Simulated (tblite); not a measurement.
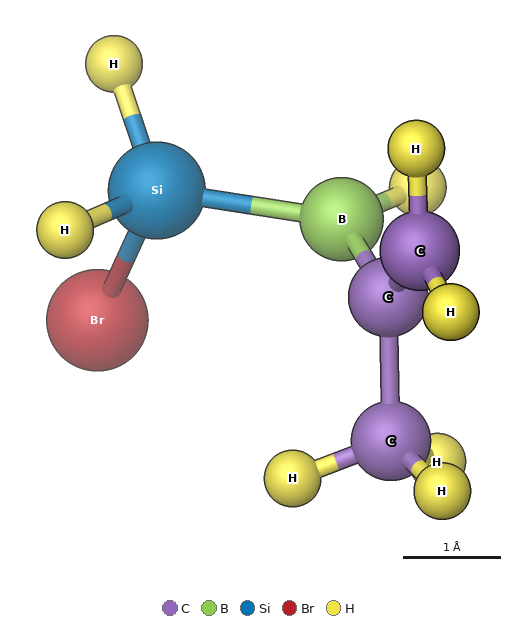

The structure as given in the input (ball-and-stick view, seen at a tilt).

Saddle-point search, with input and output: C₃H₈BBrSi

System: C₃H₈BBrSi, SMILES C=C(C)B[SiH2]Br.
Method: GFN2-xTB saddle search (eigenvector following) and harmonic vibrations, gas phase (tblite 0.8.0).

Input
```
{"job": {"xc": "GFN2-xTB", "basis": "xTB", "kind": "saddle"}, "charge": 0, "multiplicity": 1}
C     -1.661666    -1.037475     0.625581
C     -0.708643    -0.536607    -0.149917
C     -1.056560     0.331369    -1.338136
B      0.823356    -0.695026     0.028275
Si     1.822714     0.630645     1.060229
Br     2.981764     1.861642    -0.430086
H     -1.430143    -1.640643     1.488516
H     -2.709737    -0.873116     0.431829
H     -0.817636     1.372834    -1.121132
H     -2.116558     0.257968    -1.566379
H     -0.480755     0.041056    -2.215250
H      1.374791    -1.554474    -0.550302
H      1.093180     1.675040     1.783115
H      2.885894     0.166785     1.953657
```

The first line tells a small driver script what to run in tblite; the rest is the geometry in Å.

Command:
```bash
OMP_NUM_THREADS=1 python <driver script> task.json out
```

Output
```
step      E/eV     max force
  0    -477.33357   0.0297
  1    -477.33715   0.0887
  2    -477.33567   0.0304
  3    -477.33681   0.0114
  4    -477.33809   0.0590
  5    -477.33721   0.0144
  6    -477.33773   0.0098
  7    -477.33847   0.0203
  8    -477.33909   0.0255
  9    -477.33963   0.0224
 10    -477.34023   0.0154
 11    -477.34089   0.0154
 12    -477.34143   0.0454
 13    -477.34121   0.0078
 14    -477.34156   0.0151
 15    -477.34183   0.0186
 16    -477.34202   0.0110
 17    -477.34207   0.0078
 18    -477.34208   0.0017
lowest wavenumbers (cm-1): -79.0 24.1 70.6 116.2 135.4 171.5
```

Trajectory as extended XYZ (Å, eV, eV/Å), 8 of the 12 frames kept, from step=0 to step=18
```
14
Properties=species:S:1:pos:R:3:forces:R:3 step=0 energy=-477.33357
C    -1.6617   -1.0375    0.6256    0.0110   0.0070   0.0070
C    -0.7086   -0.5366   -0.1499    0.0150   0.0030   0.0040
C    -1.0566    0.3314   -1.3381   -0.0060   0.0140  -0.0050
B     0.8234   -0.6950    0.0283    0.0190  -0.0010   0.0050
Si    1.8227    0.6306    1.0602    0.0000  -0.0010   0.0070
Br    2.9818    1.8616   -0.4301   -0.0220  -0.0050  -0.0030
H    -1.4301   -1.6406    1.4885   -0.0100  -0.0160   0.0020
H    -2.7097   -0.8731    0.4318    0.0070  -0.0010  -0.0110
H    -0.8176    1.3728   -1.1211    0.0000   0.0180   0.0030
H    -2.1166    0.2580   -1.5664   -0.0210   0.0080  -0.0090
H    -0.4808    0.0411   -2.2152   -0.0080  -0.0230  -0.0170
H     1.3748   -1.5545   -0.5503   -0.0060  -0.0020   0.0040
H     1.0932    1.6750    1.7831    0.0030   0.0080  -0.0030
H     2.8859    0.1668    1.9537    0.0180  -0.0060   0.0170
14
Properties=species:S:1:pos:R:3:forces:R:3 step=3 energy=-477.33681
C    -1.6617   -1.0371    0.6123    0.0030   0.0010   0.0000
C    -0.7053   -0.5274   -0.1539    0.0020  -0.0020   0.0030
C    -1.0537    0.3358   -1.3453    0.0000   0.0010  -0.0010
B     0.8238   -0.6964    0.0512    0.0020  -0.0010   0.0010
Si    1.8274    0.6254    1.0837    0.0050   0.0010   0.0010
Br    2.9080    1.8725   -0.4535   -0.0110  -0.0010   0.0030
H    -1.4371   -1.6450    1.4740   -0.0020  -0.0030  -0.0010
H    -2.7084   -0.8783    0.4073    0.0010   0.0000  -0.0030
H    -0.7718    1.3717   -1.1543    0.0080   0.0040  -0.0010
H    -2.1217    0.2969   -1.5458   -0.0050   0.0050   0.0010
H    -0.5131    0.0073   -2.2317   -0.0030  -0.0080  -0.0050
H     1.3745   -1.5653   -0.5140   -0.0020  -0.0010   0.0020
H     1.1094    1.6610    1.8303    0.0000   0.0000   0.0020
H     2.9295    0.1789    1.9398    0.0020   0.0010  -0.0020
14
Properties=species:S:1:pos:R:3:forces:R:3 step=4 energy=-477.33809
C    -1.6633   -1.0347    0.6079   -0.0010   0.0000   0.0010
C    -0.7032   -0.5267   -0.1549    0.0040   0.0030  -0.0020
C    -1.0460    0.3354   -1.3485    0.0000   0.0270  -0.0280
B     0.8242   -0.7014    0.0595    0.0020   0.0000  -0.0010
Si    1.8263    0.6225    1.0910    0.0130   0.0070   0.0040
Br    2.8578    1.8964   -0.4599   -0.0140  -0.0070   0.0120
H    -1.4434   -1.6439    1.4699   -0.0010  -0.0010  -0.0010
H    -2.7089   -0.8732    0.3991    0.0000   0.0010  -0.0010
H    -0.7256    1.3652   -1.1756   -0.0140  -0.0550  -0.0160
H    -2.1199    0.3286   -1.5286    0.0480   0.0080   0.0040
H    -0.5323   -0.0226   -2.2417   -0.0320   0.0180   0.0400
H     1.3749   -1.5744   -0.4992   -0.0010  -0.0010   0.0020
H     1.1071    1.6423    1.8588    0.0060  -0.0070  -0.0030
H     2.9524    0.1865    1.9223   -0.0100   0.0080  -0.0110
14
Properties=species:S:1:pos:R:3:forces:R:3 step=8 energy=-477.33909
C    -1.6645   -1.0375    0.6023   -0.0010   0.0000   0.0000
C    -0.7013   -0.5278   -0.1556    0.0010   0.0010   0.0000
C    -1.0397    0.3381   -1.3475   -0.0010   0.0120  -0.0120
B     0.8249   -0.7065    0.0660    0.0000   0.0000   0.0000
Si    1.8246    0.6231    1.0928    0.0050   0.0040   0.0020
Br    2.8263    1.9100   -0.4660   -0.0080  -0.0020   0.0050
H    -1.4482   -1.6511    1.4622   -0.0010   0.0000   0.0000
H    -2.7092   -0.8724    0.3918    0.0000   0.0010  -0.0010
H    -0.6864    1.3582   -1.1888   -0.0050  -0.0240  -0.0070
H    -2.1155    0.3615   -1.5094    0.0230   0.0040   0.0020
H    -0.5534   -0.0410   -2.2463   -0.0130   0.0080   0.0160
H     1.3756   -1.5858   -0.4826    0.0000  -0.0010   0.0020
H     1.1035    1.6338    1.8701    0.0030  -0.0040   0.0000
H     2.9634    0.1976    1.9110   -0.0030   0.0040  -0.0060
14
Properties=species:S:1:pos:R:3:forces:R:3 step=9 energy=-477.33963
C    -1.6659   -1.0366    0.5997    0.0000   0.0000   0.0000
C    -0.7001   -0.5284   -0.1558    0.0000   0.0010   0.0000
C    -1.0344    0.3384   -1.3482   -0.0010   0.0100  -0.0100
B     0.8251   -0.7105    0.0703    0.0000  -0.0010   0.0000
Si    1.8237    0.6220    1.0945    0.0060   0.0040   0.0010
Br    2.7984    1.9240   -0.4691   -0.0080  -0.0020   0.0050
H    -1.4527   -1.6517    1.4594   -0.0010   0.0010  -0.0010
H    -2.7098   -0.8687    0.3876    0.0000   0.0010  -0.0010
H    -0.6617    1.3528   -1.1987   -0.0050  -0.0210  -0.0060
H    -2.1110    0.3797   -1.5004    0.0210   0.0020   0.0010
H    -0.5634   -0.0540   -2.2494   -0.0100   0.0070   0.0140
H     1.3755   -1.5936   -0.4726   -0.0010   0.0000   0.0020
H     1.1015    1.6230    1.8835    0.0030  -0.0050   0.0000
H     2.9748    0.2037    1.8993   -0.0030   0.0040  -0.0060
14
Properties=species:S:1:pos:R:3:forces:R:3 step=13 energy=-477.34121
C    -1.6776   -1.0323    0.5876    0.0000   0.0010   0.0000
C    -0.6976   -0.5309   -0.1543    0.0000   0.0000   0.0000
C    -1.0096    0.3416   -1.3484    0.0000   0.0010   0.0000
B     0.8222   -0.7303    0.0950    0.0010  -0.0020  -0.0010
Si    1.8256    0.6177    1.0949    0.0050   0.0030   0.0010
Br    2.6725    1.9801   -0.4918   -0.0050  -0.0020   0.0050
H    -1.4813   -1.6522    1.4478   -0.0010   0.0010  -0.0010
H    -2.7169   -0.8505    0.3649    0.0000   0.0010   0.0000
H    -0.5972    1.3415   -1.2119    0.0000  -0.0020   0.0000
H    -2.0846    0.4222   -1.4917    0.0020   0.0000  -0.0010
H    -0.5629   -0.0753   -2.2504    0.0000   0.0000   0.0010
H     1.3656   -1.6390   -0.4116   -0.0020   0.0010   0.0030
H     1.1093    1.5765    1.9396    0.0030  -0.0040  -0.0010
H     3.0325    0.2306    1.8304   -0.0040   0.0030  -0.0060
14
Properties=species:S:1:pos:R:3:forces:R:3 step=14 energy=-477.34156
C    -1.6822   -1.0275    0.5853    0.0010   0.0010  -0.0010
C    -0.6973   -0.5308   -0.1534    0.0000  -0.0010   0.0000
C    -1.0017    0.3412   -1.3499    0.0000  -0.0010   0.0000
B     0.8205   -0.7365    0.1031    0.0010  -0.0020  -0.0020
Si    1.8279    0.6148    1.0947    0.0100   0.0070   0.0020
Br    2.6289    1.9999   -0.4971   -0.0070  -0.0070   0.0100
H    -1.4917   -1.6466    1.4473   -0.0010   0.0010  -0.0010
H    -2.7199   -0.8416    0.3584    0.0010   0.0000   0.0000
H    -0.5902    1.3411   -1.2115    0.0000   0.0000   0.0000
H    -2.0758    0.4218   -1.5001    0.0010   0.0000   0.0000
H    -0.5495   -0.0760   -2.2490    0.0010   0.0000   0.0010
H     1.3601   -1.6538   -0.3921   -0.0030   0.0020   0.0030
H     1.1166    1.5577    1.9616    0.0060  -0.0060  -0.0050
H     3.0543    0.2365    1.8029   -0.0110   0.0050  -0.0090
14
Properties=species:S:1:pos:R:3:forces:R:3 step=18 energy=-477.34208
C    -1.6946   -1.0099    0.5802    0.0000   0.0000   0.0000
C    -0.6973   -0.5290   -0.1525    0.0000   0.0000   0.0000
C    -0.9820    0.3369   -1.3581    0.0000   0.0000   0.0000
B     0.8148   -0.7521    0.1241    0.0000  -0.0010   0.0000
Si    1.8377    0.6066    1.0905    0.0010   0.0010   0.0010
Br    2.5086    2.0641   -0.4947    0.0000  -0.0010   0.0010
H    -1.5194   -1.6229    1.4499    0.0000   0.0000   0.0000
H    -2.7278   -0.8136    0.3421    0.0000   0.0000   0.0000
H    -0.5853    1.3416   -1.2121    0.0000   0.0000   0.0000
H    -2.0530    0.4055   -1.5340    0.0000   0.0000   0.0000
H    -0.5039   -0.0766   -2.2454    0.0000   0.0000   0.0000
H     1.3404   -1.6973   -0.3320   -0.0010   0.0010   0.0010
H     1.1478    1.4970    2.0268    0.0010  -0.0010  -0.0010
H     3.1141    0.2495    1.7152   -0.0010   0.0010  -0.0010
```

Key numbers

```csv
quantity,value
outcome,converged
total energy,−477.3421 eV
point group,C1
hardware,"1 CPU thread, shared host"
wall time,5.3 s
peak memory,0.19 GiB
```

Hardware: one thread of Arm Neoverse V1. The machine was shared with other jobs.
